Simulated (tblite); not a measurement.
# Run report: TiB₃N₃H₈O₄, geometry relaxation (part 1 of 2)

The run: geometry relaxation of TiB₃N₃H₈O₄, SMILES [OH][Ti]([OH])([OH])[O]B1NBNBN1. Method and program: GFN2-xTB geometry optimisation, gas phase (tblite 0.8.0).

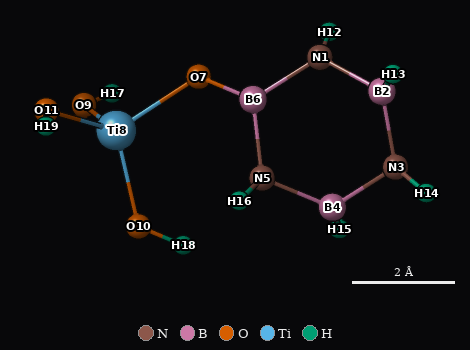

Figure 1. The input geometry (ball-and-stick view, seen at a tilt; atoms are numbered from 1 in the order of the input). Sticks mark near contacts. Bond lengths as drawn: B–H 1.15 to 1.17 Å, B–N 1.54 to 1.57 Å, B–O 1.47 Å, H–N 1.02 to 1.05 Å, H–O 0.96 to 0.99 Å and O–Ti 1.93 to 1.98 Å.

### Input file
```
{"job": {"kind": "relax", "xc": "GFN2-xTB", "basis": "xTB"}, "charge": 0, "multiplicity": 1}
N     -0.895551     2.200906    -2.699141
B      0.512518     2.827664    -2.832926
N      1.709690     2.022515    -2.282714
B      1.328510     0.916071    -1.235488
N      0.013003     1.132888    -0.471729
B     -1.220697     1.573173    -1.320084
O     -2.398913     0.689354    -1.266529
Ti    -2.833923    -0.500226     0.253204
O     -3.860090    -2.009280    -0.394570
O     -1.201458    -1.145188     1.061409
O     -3.891349     0.488894     1.540414
H     -1.238697     1.670768    -3.504879
H      0.569706     3.989636    -2.683906
H      2.573113     2.530199    -2.111032
H      1.586602    -0.159789    -1.551192
H      0.126134     1.592238     0.467192
H     -3.740441    -2.469968    -1.248443
H     -0.343846    -1.195450     0.622623
H     -3.552394     1.191810     2.148007
```

The first line tells a small driver script what to run in tblite; the rest is the geometry in Å.

Machine: 1 CPU thread, shared host.

Launched with:
```bash
OMP_NUM_THREADS=1 python <driver script> task.json out
```

### Log
```
step      E/eV     max force
  0    -942.22680    3.716
  1    -943.17477    2.613
  2    -944.41357    3.507
  3    -944.81340    1.816
  4    -945.23160    1.252
  5    -945.35693    1.011
  6    -945.53504    0.984
  7    -945.62495    0.830
  8    -945.75398    0.945
  9    -945.87720    0.945
 10    -946.06782    1.345
 11    -946.25831    1.473
 12    -946.42668    1.313
 13    -946.54744    1.173
 14    -946.62808    0.885
 15    -946.72126    0.874
 16    -946.95782    1.017
 17    -947.11127    1.084
 18    -947.22066    0.873
 19    -947.30357    0.772
 20    -947.36839    1.137
 21    -947.42361    0.882
 22    -947.47455    0.528
 23    -947.51824    0.463
 24    -947.53938    0.431
 25    -947.57750    0.464
 26    -947.60474    0.516
 27    -947.63298    0.427
 28    -947.65783    0.435
 29    -947.68137    0.406
 30    -947.70246    0.463
 31    -947.72773    0.375
 32    -947.74539    0.382
 33    -947.75695    0.258
 34    -947.76450    0.253
 35    -947.77388    0.289
 36    -947.78514    0.319
 37    -947.79677    0.322
 38    -947.80473    0.276
 39    -947.81213    0.191
 40    -947.81582    0.548
 41    -947.82218    0.185
 42    -947.82702    0.191
 43    -947.83501    0.222
 44    -947.83954    0.224
 45    -947.84484    0.187
 46    -947.84755    0.186
 47    -947.84956    0.171
 48    -947.85207    0.143
 49    -947.85444    0.143
 50    -947.85751    0.131
 51    -947.85913    0.119
 52    -947.86229    0.112
 53    -947.86432    0.131
 54    -947.86571    0.219
 55    -947.86752    0.137
 56    -947.86921    0.116
 57    -947.87395    0.193
 58    -947.87604    0.190
 59    -947.88035    0.195
 60    -947.88258    0.114
 61    -947.88309    0.328
 62    -947.88555    0.104
 63    -947.88675    0.110
 64    -947.88917    0.086
 65    -947.89056    0.101
 66    -947.89283    0.124
 67    -947.89425    0.066
 68    -947.89483    0.047
 69    -947.89512    0.058
 70    -947.89556    0.066
 71    -947.89606    0.056
 72    -947.89643    0.041
 73    -947.89664    0.035
 74    -947.89682    0.038
 75    -947.89707    0.039
 76    -947.89737    0.036
 77    -947.89766    0.033
 78    -947.89788    0.033
 79    -947.89803    0.024
 80    -947.89816    0.018
 81    -947.89827    0.016
 82    -947.89836    0.019
 83    -947.89843    0.020
 84    -947.89850    0.028
 85    -947.89857    0.031
 86    -947.89867    0.039
 87    -947.89879    0.031
 88    -947.89892    0.027
 89    -947.89904    0.028
 90    -947.89915    0.026
 91    -947.89927    0.024
 92    -947.89938    0.025
 93    -947.89947    0.033
 94    -947.89953    0.019
 95    -947.89959    0.020
 96    -947.89967    0.024
 97    -947.89979    0.032
 98    -947.89990    0.028
 99    -947.89999    0.022
100    -947.90004    0.020
101    -947.90009    0.019
102    -947.90014    0.018
103    -947.90021    0.017
104    -947.90029    0.022
105    -947.90039    0.033
106    -947.90049    0.031
107    -947.90056    0.027
108    -947.90061    0.015
109    -947.90066    0.016
110    -947.90073    0.023
111    -947.90081    0.021
112    -947.90092    0.039
113    -947.90109    0.049
114    -947.90128    0.046
115    -947.90141    0.028
116    -947.90148    0.019
117    -947.90153    0.023
118    -947.90160    0.028
119    -947.90170    0.030
120    -947.90183    0.031
121    -947.90198    0.034
122    -947.90213    0.037
123    -947.90227    0.030
124    -947.90238    0.029
125    -947.90246    0.027
126    -947.90256    0.029
127    -947.90273    0.033
128    -947.90288    0.029
129    -947.90303    0.027
130    -947.90315    0.027
131    -947.90325    0.027
132    -947.90339    0.038
133    -947.90360    0.047
134    -947.90396    0.056
135    -947.90430    0.048
136    -947.90464    0.048
137    -947.90492    0.078
138    -947.90535    0.097
139    -947.90595    0.085
140    -947.90671    0.112
141    -947.90715    0.072
142    -947.90750    0.091
143    -947.90779    0.045
144    -947.90804    0.043
145    -947.90839    0.044
146    -947.90873    0.038
147    -947.90890    0.031
148    -947.90903    0.037
149    -947.90924    0.032
150    -947.90947    0.046
151    -947.90979    0.050
152    -947.91011    0.048
153    -947.91056    0.046
154    -947.91103    0.049
155    -947.91166    0.049
156    -947.91217    0.124
157    -947.91251    0.137
158    -947.91324    0.144
159    -947.91390    0.117
160    -947.91439    0.046
161    -947.91527    0.079
162    -947.91579    0.171
163    -947.91694    0.174
164    -947.91822    0.105
165    -947.91919    0.148
166    -947.92018    0.152
167    -947.92154    0.080
168    -947.92345    0.171
169    -947.92606    0.126
170    -947.92913    0.137
171    -947.93057    0.185
172    -947.93249    0.243
173    -947.93452    0.134
174    -947.93782    0.120
175    -947.94216    0.197
176    -947.94642    0.194
177    -947.94857    0.288
178    -947.94928    0.272
179    -947.95214    0.305
180    -947.95353    0.426
181    -947.95759    0.108
182    -947.96020    0.173
183    -947.96407    0.163
184    -947.96898    0.163
185    -947.97143    0.143
186    -947.97452    0.226
187    -947.97653    0.215
188    -947.97809    0.098
189    -947.97902    0.117
190    -947.97993    0.074
191    -947.98155    0.085
192    -947.98245    0.134
193    -947.98387    0.091
194    -947.98548    0.088
195    -947.98617    0.079
196    -947.98707    0.118
197    -947.98797    0.062
198    -947.98885    0.072
199    -947.98954    0.078
200    -947.99013    0.071
201    -947.99013    0.071
202    -947.99594    0.396
203    -947.99088    0.869
204    -947.99584    0.297
205    -948.00122    0.186
206    -948.00253    0.202
207    -948.00348    0.208
208    -948.00453    0.187
209    -948.00532    0.114
210    -948.00605    0.083
211    -948.00609    0.157
212    -948.00651    0.051
213    -948.00661    0.019
214    -948.00668    0.047
215    -948.00674    0.025
216    -948.00676    0.026
217    -948.00681    0.013
218    -948.00686    0.020
219    -948.00688    0.014
220    -948.00689    0.011
221    -948.00690    0.008
222    -948.00691    0.005
```

### Trajectory as extended XYZ (Å, eV, eV/Å), 12 of the 26 frames kept, from step=0 to step=222
```
19
Properties=species:S:1:pos:R:3:forces:R:3 step=0 energy=-942.22680
N    -0.8956    2.2009   -2.6991    1.4420  -0.6650   1.6150
B     0.5125    2.8277   -2.8329    0.2320  -1.7660   2.7520
N     1.7097    2.0225   -2.2827   -2.9070   0.0950   1.0110
B     1.3285    0.9161   -1.2355   -2.2270   2.2210  -1.7760
N     0.0130    1.1329   -0.4717    0.3220   1.1280  -0.0640
B    -1.2207    1.5732   -1.3201    0.1490  -2.6920  -2.5560
O    -2.3989    0.6894   -1.2665    2.0810   1.1860   1.7960
Ti   -2.8339   -0.5002    0.2532    0.3490   0.1460  -0.1340
O    -3.8601   -2.0093   -0.3946    1.1470   1.1780   0.0310
O    -1.2015   -1.1452    1.0614   -1.7220   0.5940  -0.7450
O    -3.8913    0.4889    1.5404    1.4100  -0.1580  -0.5750
H    -1.2387    1.6708   -3.5049   -0.1020   0.5910   0.7050
H     0.5697    3.9896   -2.6839    0.1770   0.0080  -0.9060
H     2.5731    2.5302   -2.1110   -0.2820  -0.2970  -0.3490
H     1.5866   -0.1598   -1.5512    0.7260  -0.4220   0.6020
H     0.1261    1.5922    0.4672   -0.2940  -0.8490  -1.2320
H    -3.7404   -2.4700   -1.2484   -0.0350   0.3680   0.5500
H    -0.3438   -1.1955    0.6226   -0.1840   0.1270  -0.0640
H    -3.5524    1.1918    2.1480   -0.2830  -0.7940  -0.6640
19
Properties=species:S:1:pos:R:3:forces:R:3 step=18 energy=-947.22066
N    -0.8670    2.0749   -2.5253    0.3440   0.6740   0.2490
B     0.4057    2.6758   -2.7357   -0.2220   0.2440  -0.4870
N     1.5235    2.0715   -2.1119   -0.1190  -0.4490  -0.0800
B     1.3557    1.0509   -1.1401   -0.0950   0.1040   0.4990
N     0.0327    0.9268   -0.6146   -0.2420  -0.0490   0.2140
B    -1.1560    1.2897   -1.3790    0.6910  -0.5320  -0.0330
O    -2.3765    0.7933   -1.1009    0.4260   0.2260   0.2830
Ti   -2.7651   -0.3605    0.1572    0.3600  -0.0180   0.2870
O    -3.5634   -1.5876   -0.7186    0.0580  -0.0890   0.1500
O    -1.3228   -1.0346    0.9918   -0.4660   0.2760  -0.5040
O    -3.6535    0.5664    1.3261    0.0900  -0.0980   0.1250
H    -1.6878    2.4224   -2.9664   -0.3680   0.3130  -0.6080
H     0.5419    3.6286   -3.4287   -0.0730  -0.2980   0.0360
H     2.4557    2.2921   -2.4206    0.0120   0.1140  -0.0400
H     2.2881    0.3950   -0.7877   -0.3870   0.2900   0.1340
H    -0.2030    0.6361    0.3334    0.4650  -0.1760  -0.2260
H    -3.7870   -2.4351   -1.0953   -0.1100  -0.1440  -0.0370
H    -0.4564   -1.1209    0.5647   -0.3480  -0.2840   0.1500
H    -3.5228    1.0613    2.1418   -0.0160  -0.1050  -0.1110
19
Properties=species:S:1:pos:R:3:forces:R:3 step=45 energy=-947.84484
N    -0.8508    2.2768   -2.4428   -0.0590   0.0000  -0.0490
B     0.4314    2.6417   -2.9153    0.0340   0.0370  -0.0200
N     1.5571    2.1313   -2.2181    0.0080   0.0290  -0.0320
B     1.4512    1.2978   -1.0717    0.0590   0.1220   0.0400
N     0.1508    0.9813   -0.6301    0.0530  -0.0620  -0.0070
B    -1.0377    1.4048   -1.3214   -0.0500  -0.0310   0.0090
O    -2.2466    0.9588   -0.9064   -0.0300   0.0040   0.0250
Ti   -2.7609   -0.3302    0.1400   -0.0020  -0.1150  -0.0960
O    -3.3961   -1.6746   -0.7410   -0.0420  -0.0150  -0.0490
O    -1.3941   -1.0240    0.9924   -0.0340   0.0590   0.0190
O    -3.7938    0.3259    1.3782    0.0600  -0.0040  -0.0590
H    -1.6736    2.6149   -2.9239    0.0750  -0.0770   0.0740
H     0.5619    3.3416   -3.8517   -0.0260  -0.0270   0.0430
H     2.4803    2.3872   -2.5402   -0.1000  -0.0360   0.0080
H     2.4125    0.9217   -0.5125   -0.0160  -0.0360   0.0140
H     0.0037    0.4004    0.1916    0.0140  -0.0030  -0.0410
H    -4.0765   -2.3281   -0.9325    0.0460   0.1700   0.0630
H    -1.0893   -1.8963    0.7213    0.0400  -0.0300   0.0280
H    -3.4878    0.9152    2.0744   -0.0310   0.0150   0.0290
19
Properties=species:S:1:pos:R:3:forces:R:3 step=63 energy=-947.88675
N    -0.8443    2.2346   -2.4460   -0.0080  -0.0380  -0.0320
B     0.4184    2.6458   -2.9280   -0.0230  -0.0190  -0.0210
N     1.5584    2.1852   -2.2211    0.0190   0.0380   0.0070
B     1.4871    1.3550   -1.0713   -0.0200  -0.0190   0.0010
N     0.2011    0.9731   -0.6355   -0.0020  -0.0050  -0.0210
B    -1.0029    1.3768   -1.3128    0.0410   0.0260  -0.0050
O    -2.2113    0.9539   -0.8801    0.0380   0.0260   0.0100
Ti   -2.6872   -0.3688    0.1204   -0.0030  -0.0290  -0.0510
O    -3.3685   -1.6325   -0.8653    0.0440   0.0090   0.0730
O    -1.3603   -1.0933    0.9871   -0.0250   0.0270   0.0040
O    -3.8134    0.2202    1.3095    0.0250  -0.0310   0.0030
H    -1.6823    2.5088   -2.9345   -0.0250   0.0380   0.0090
H     0.5013    3.3307   -3.8788    0.0590  -0.0090   0.0340
H     2.4729    2.4600   -2.5437    0.0060   0.0380  -0.0450
H     2.4562    0.9995   -0.5133    0.0180   0.0070   0.0020
H     0.0880    0.3677    0.1716   -0.0350  -0.0120   0.0270
H    -4.2575   -1.9890   -0.7958   -0.1070  -0.0210  -0.0130
H    -1.1182   -2.0214    0.9149    0.0370  -0.0290   0.0090
H    -3.5958    0.8398    2.0130   -0.0400   0.0030   0.0080
```
